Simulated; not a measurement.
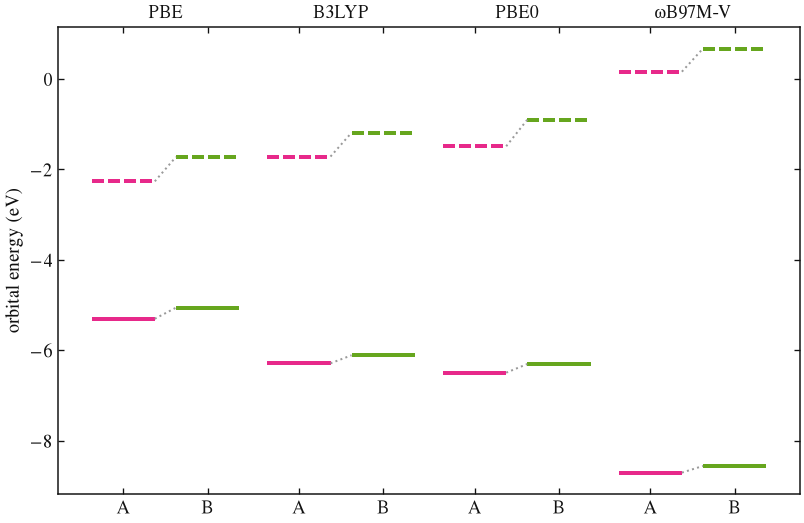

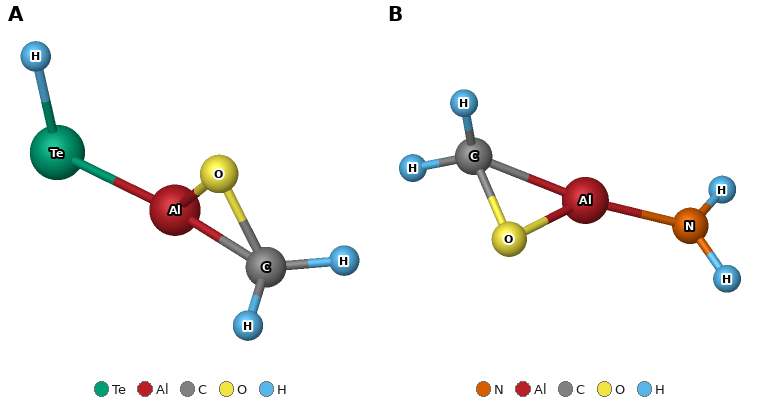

One change: A, CH₃AlOTe (SMILES [TeH][Al]1[CH2][O]1), becomes B, CH₄AlNO (SMILES [NH2][Al]1[CH2][O]1). TeH on Al is replaced by NH₂. HOMO (solid) and LUMO (dashed) computed in def2-TZVPP at PBE0-D4/def2-TZVP geometries, both minima by their frequencies, gas phase. Empty levels above zero depend strongly on the basis.

Question: What does the change do to HOMO and LUMO?

Answer: PBE: the HOMO rises by 0.24 eV, the LUMO rises by 0.54 eV, and the separation goes from 3.04 to 3.33 eV. B3LYP: the HOMO rises by 0.18 eV, the LUMO rises by 0.53 eV, and the separation goes from 4.57 to 4.92 eV. PBE0: the HOMO rises by 0.19 eV, the LUMO rises by 0.59 eV, and the separation goes from 5.01 to 5.40 eV. ωB97M-V: the HOMO rises by 0.15 eV, the LUMO rises by 0.51 eV, and the separation goes from 8.87 to 9.23 eV.

Question: Do the functionals agree on the effect?

Answer: They agree on the direction for both levels; the HOMO shift lies between 0.15 and 0.24 eV and the LUMO shift between 0.51 and 0.59 eV, while the separations themselves differ by up to 5.9 eV between functionals.

Note: core potentials past krypton; spin-orbit coupling is left out, and with Te it can shift these values.
